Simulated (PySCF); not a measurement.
# C4H8O2SSi: what the fields show

Input

```
{"job": {"kind": "uv", "xc": "CAM-B3LYP", "basis": "def2-SVPD", "nstates": 8, "ntriplets": 3}, "charge": 0, "multiplicity": 1}
C     -2.411626     0.322133     0.276672
C     -1.022719    -0.231895     0.133517
O     -0.661397    -1.274600     0.620926
C     -0.064779     0.658894    -0.630581
C      1.098772    -0.104099    -1.262101
O      2.080342    -0.440829    -0.327341
Si     2.060020     0.226309     1.147349
S      0.581936     1.740861     0.698508
H     -2.978550    -0.265559     0.993250
H     -2.362305     1.360168     0.596745
H     -2.908089     0.287328    -0.692021
H     -0.575704     1.290053    -1.356675
H      1.563969     0.507106    -2.044098
H      0.722265    -1.031811    -1.707097
H      1.553355    -0.673747     2.164170
H      3.316910     0.906116     1.377367
```

Run with:

```sh
OMP_NUM_THREADS=1 python probes_run.py task.json out
```

Geometry: GFN2-xTB.

Method: PySCF, CAM-B3LYP/def2-SVPD, SCF density, gas phase.

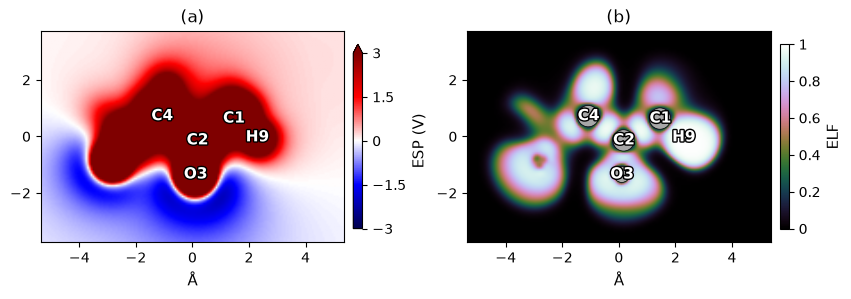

Figure 1. (a) electrostatic potential; (b) ELF on the plane of atoms C1, C2 and C4. Grey discs cover the atomic cores in the ELF map.

What does the map show?

Atoms in the plane: C, O and H.
C–O (1.21 Å): the ELF peaks at about 0.90 between the atoms: a multiple bond.
C–C (1.50 Å): the ELF peaks at about 0.95 between the atoms, as expected for a shared electron pair.
C–H (1.09 Å): the ELF climbs to about 1 towards the hydrogen, as it does in any bond to H; a covalent bond by its length.
The ELF also peaks beside O3 and O6, away from the bonds: lone-pair regions.
In this plane, outside the dense part of the molecule, the potential is most negative (−2.0 V) near O3.

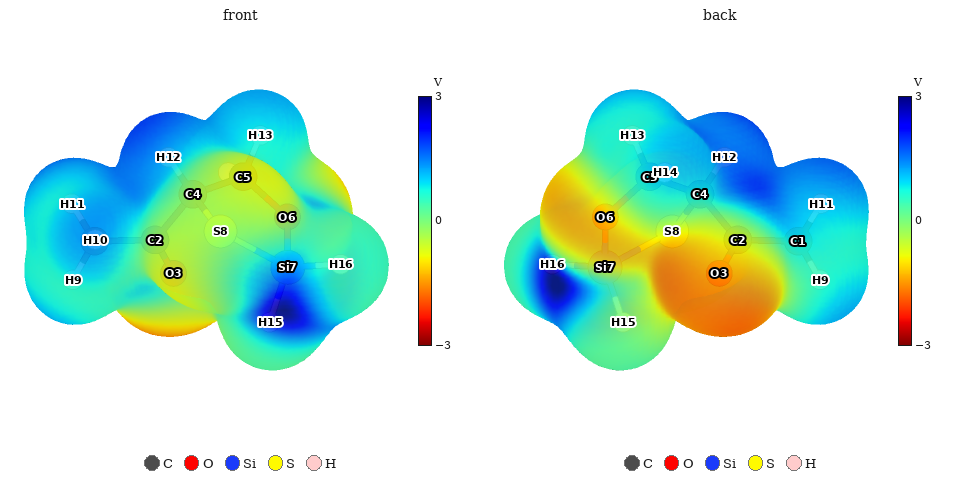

Figure 2. The electrostatic potential painted on the density surface at 0.004 e/bohr³, seen from the front and from behind; the colour scale runs from red (negative) to blue (positive).

Which sites attract a positive test charge, and which a negative one?

A positive charge is drawn to the negative regions and a negative charge to the positive ones. The most negative region (about −1.8 V) lies over O3, the most positive (about +2.8 V) over Si7. O3 is a likely acceptor of a hydrogen bond.

Run time: the TDDFT CAM-B3LYP/def2-SVPD run behind this (16 atoms in its input) took 89 s of wall time on one thread of Arm Neoverse V1, with a peak memory of 1.1 GiB. The host was shared with other jobs.
